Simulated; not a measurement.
# Calculations on SiH$_{2}$ClF$_{3}$

**1. Relaxation**

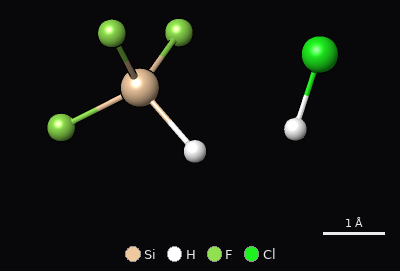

This is the input geometry for a relaxation of SiH$_{2}$ClF$_{3}$. A ball-and-stick model, seen from a free direction.

The run was meant to prepare an end point of a later path (reaction) calculation, from a guessed geometry; whether the relaxed structure still is that end point isn't judged here.

All numbers below come from RHF/def2-SVP.

The input:
```yaml
crystal:
  periodic: [false, false, false]
  atoms:
    - { symbol: Si, position_ang: [0.200821, 0.0, -0.108986] }
    - { symbol: H, position_ang: [0.041879, 0.0, 1.337812] }
    - { symbol: F, position_ang: [1.744686, 0.0, -0.463686] }
    - { symbol: F, position_ang: [-0.430039, 1.291531, -0.763308] }
    - { symbol: F, position_ang: [-0.430039, -1.291531, -0.763308] }
    - { symbol: Cl, position_ang: [-2.74801, 0.0, 1.455808] }
    - { symbol: H, position_ang: [-1.637797, 0.0, 2.164967] }
basis:
  gaussian: { orbitals: def2-SVP }
hamiltonian:
  xc: hf
relax:
  f_tol: 0.03
  max_steps: 50
output:
  orbitals: {}
```

Launched with:
```bash
dft run input.yaml --threads 1 --pin off --max-ram 2048MiB --backend cpu --events-out ev --progress --plain --runs-dir out
```

**What does the optimiser find from here?**

Over 11 accepted moves (12 points after the start) the energy falls by 25.5 kJ/mol. Largest force component: 1.6 eV/Å at the start, 0.021 eV/Å at the end. The line search rejected the trial step at point 6 of the run, counted from 0. The forces were under the threshold at step 9 (counted from 0), but the run went on from there. The atom that moves furthest after the best rigid fit is H7 (1.25 Å). Largest moves by element: H 1.25 Å, F 0.47 Å, Si 0.30 Å, Cl 0.21 Å. Some distances before and after: Cl6–H7 1.317 → 1.273 Å, Si1–H2 1.456 → 1.447 Å.

History of the run:

| step | E − E(0), kJ/mol | largest force component, eV/Å | note |
| --- | --- | --- | --- |
| 0 | 0.00 | 1.5889 |  |
| 1 | -14.52 | 0.6398 |  |
| 2 | -19.32 | 0.3760 |  |
| 3 | -22.37 | 0.1491 |  |
| 4 | -24.05 | 0.1205 |  |
| 5 | -25.01 | 0.1559 |  |
| 6 | -24.02 | 0.8901 | rejected |
| 7 | -25.30 | 0.0352 |  |
| 8 | -25.33 | 0.2616 |  |
| 9 | -25.50 | 0.0196 |  |
| 10 | -25.51 | 0.0181 |  |
| 11 | -25.51 | 0.0484 |  |
| 12 | -25.52 | 0.0206 |  |

Final geometry:

```xyz
7

Si    0.4679    0.0000   -0.2528
H     0.5666    0.0000    1.1912
F     1.9140    0.0000   -0.9019
F    -0.2906    1.2823   -0.7858
F    -0.2906   -1.2823   -0.7858
Cl   -2.9277    0.0000    1.5713
H    -2.6981    0.0000    2.8232
```

The end point in the same view:

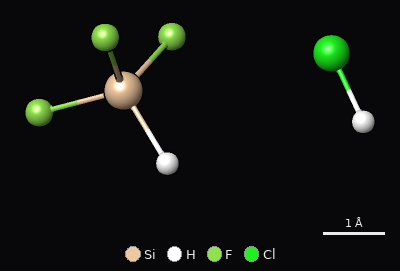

Limits of the set-up: Hartree-Fock leaves out electron correlation.

**2. Relaxation**

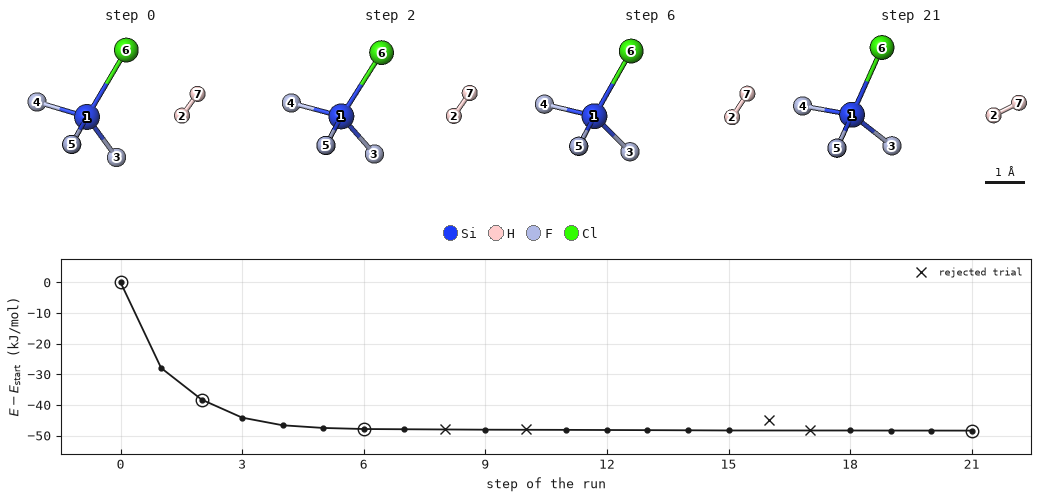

Frames of a relaxation of SiH$_{2}$ClF$_{3}$, marked on the history of the run. A ball-and-stick model, seen at a tilt.

The run was meant to prepare an end point of a later path (reaction) calculation, from a guessed geometry; whether the relaxed structure still is that end point isn't judged here.

Computed with RHF/def2-SVP. (no spin polarisation; force threshold 0.03 eV/Å; at most 50 steps)

**Describe the path.**

H7 moves most after the best rigid fit: 1.25 Å. Largest moves by element: H 1.25 Å, Cl 0.71 Å, Si 0.44 Å, F 0.41 Å. Among the contacts that change: Si1–Cl6 2.080 → 2.007 Å, H2–H7 0.708 → 0.746 Å. Among the angles between lasting bonds that change: F3–Si1–Cl6 116.7° → 110.5°, F4–Si1–Cl6 108.3° → 110.6°. The energy falls by 48.4 kJ/mol in 17 accepted moves (21 points after the start). Largest force component: 1.4 eV/Å at the start, 0.018 eV/Å at the end. The line search rejected the trial steps at points 8, 10, 16, 17 of the run, counted from 0. The forces were under the threshold at step 9 (counted from 0), but the run went on from there. From step 0 to 2: H atoms move most (0.34 Å), energy −38.2 kJ/mol. From step 2 to 6: H2 moves most (0.53 Å), energy −9.60 kJ/mol. From step 6 to 21: H7 moves most (0.44 Å), energy −0.52 kJ/mol.

Limits of the set-up: Hartree-Fock leaves out electron correlation.

**3. Path**

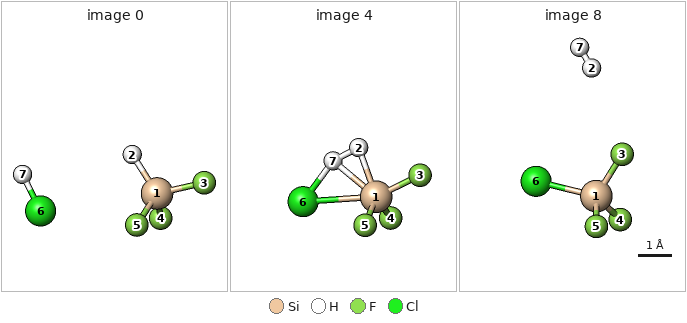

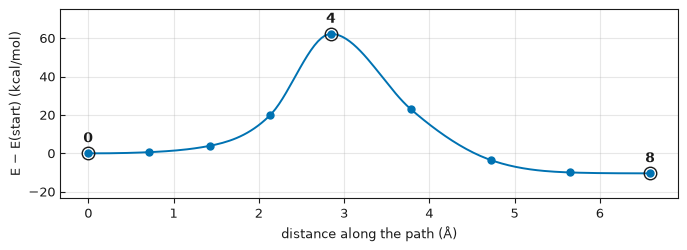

A nudged-elastic-band calculation for SiH$_{2}$ClF$_{3}$, made up at the start of SiHF$_{3}$ and HCl. Images are numbered from 0 (start) to 8 (end). Style: ball-and-stick. Shown at a tilt.

These are results of an electronic-structure code, RHF/def2-SVP, not measurements. Settings: 7 movable images; climbing image; force threshold 0.05 eV/Å; iteration limit 60; starting path through a guess of the saddle point.

Q: Read off the barrier and say what moves.

A: The energy climbs by 62.2 kcal/mol to image 4 and then falls by 72.7 kcal/mol, so the end point sits at −10.4 kcal/mol. Breaking: Cl6–H7 (1.27 → 1.63 at the top → 4.47 Å), Si1–H2 (1.45 → 1.63 at the top → 4.01 Å). Forming: H2–H7 (3.65 → 0.94 at the top → 0.75 Å), Si1–Cl6 (3.85 → 2.39 at the top → 2.01 Å). The band converged in 21 iterations, with a climbing image at the top. At the top, the vibrational analysis gives one imaginary mode (1338i cm⁻¹), as a transition state must have.

Limits of the set-up: the start holds two separate molecules, 3.5 Å apart at their closest, whose relative position is a soft coordinate and is computed without a dispersion correction; Hartree-Fock leaves out electron correlation.

Time and hardware: 4 timed runs behind this took 13 s to 2.1 min of wall time each, on one thread of AMD EPYC 9R45 (Zen 5). The hosts were shared, so the times are rough. The program was a development build.
